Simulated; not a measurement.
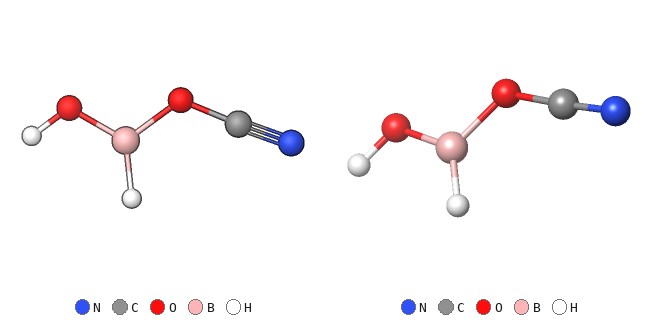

Both panels show the same species.

What is the molecular formula?

CH₂BNO₂, 7 atoms: 1 carbon, 2 hydrogen, 1 boron, 1 nitrogen and 2 oxygen.

Give a SMILES string for it.

N#COBO

The parts below concern this one geometry. Atoms keep their numbers from picture to picture. Computed geometry: PBE0-D4/def2-TZVP optimisation.

Geometry

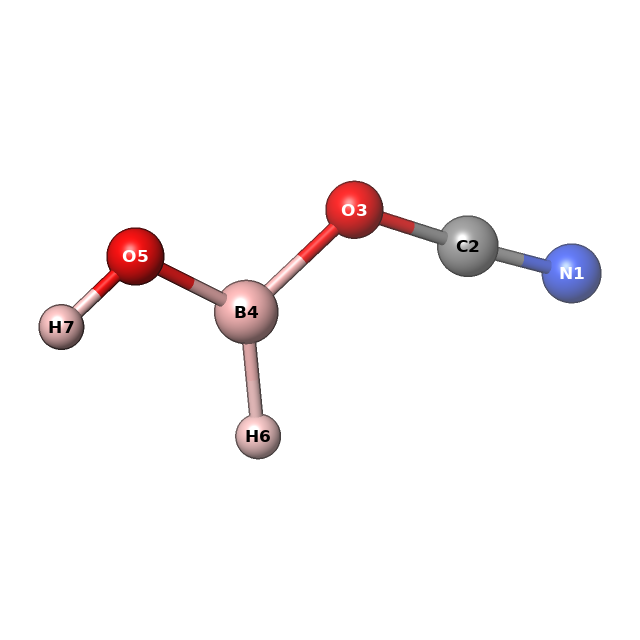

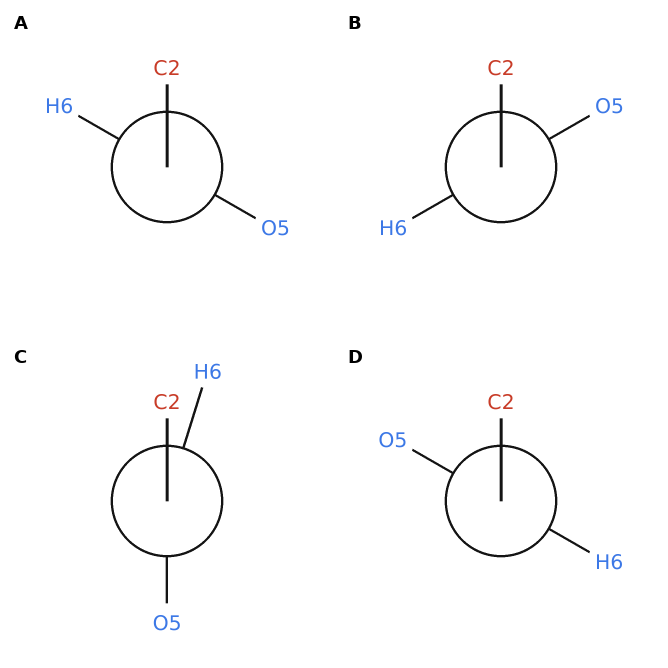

Distant atoms are faded towards the background colour. Bonds that would overlap in a projection are set slightly apart.

Which Newman projection shows the view along O3–B4, with O3 in front?

C. The torsion angle C2–O3–B4–O5 is 180°, antiperiplanar (anti).

Vibrations

Harmonic vibrations computed with RKS PBE0-D4/def2-TZVP at a stationary point of the same level.

How many vibrational modes are there, and where do they lie?

15 modes: 118, 170, 453, 542, 575, 577, 904, 919, 1054, 1156, 1272, 1450, 2410, 2670, 3911 cm⁻¹.

Electronic properties

Method: RKS r2SCAN-D4/def2-TZVPP.

Estimate the dipole moment.

5.15 D.

Estimate the HOMO–LUMO gap.

6.66 eV.

What is the dispersion correction?

−2.5 kJ/mol.

What is the HOMO energy (Kohn–Sham orbital)?

−7.87 eV.

Charges

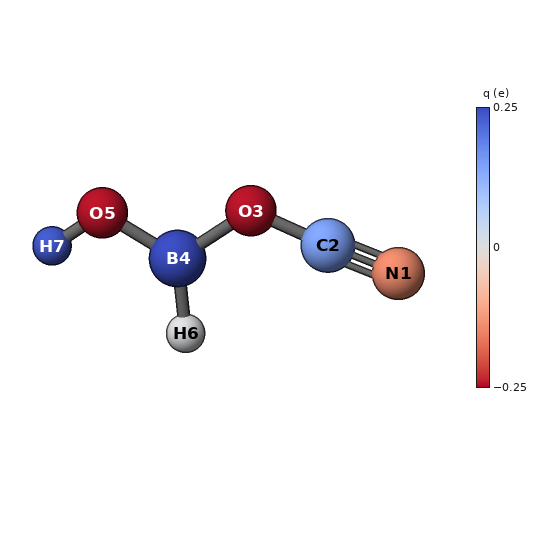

Atoms are coloured by their Mulliken charges. Properties computed with RKS r2SCAN-D4/def2-TZVPP.

Which atom carries the highest charge (most positive or least negative)?

B4 (0.25 e).

And the lowest?

O3, O5 (−0.24 e).

Give the Mulliken charges atom by atom.

```
atom  value (e)
  N1      −0.14
  C2       0.14
  O3      −0.24
  B4       0.25
  O5      −0.24
  H6       0.00
  H7       0.23
```

Mulliken values depend strongly on the basis set and can even reverse the polarity of a bond.

Wall-clock times with 7 atoms in the input: r2SCAN-D4/def2-TZVPP single point, 4.3 s; PBE0-D4/def2-TZVP relaxation, 22 s; PBE0-D4/def2-TZVP vibrational analysis, 87 s. They ran on 2 threads of Arm Neoverse V1. Launch command: `dft run in.yaml --threads 2 --pin off --events-out ev --progress --plain --max-ram 4352MiB`. The times give a sense of scale, and aren't a controlled comparison. The hosts were shared, so the times are rough. The program was a development build.
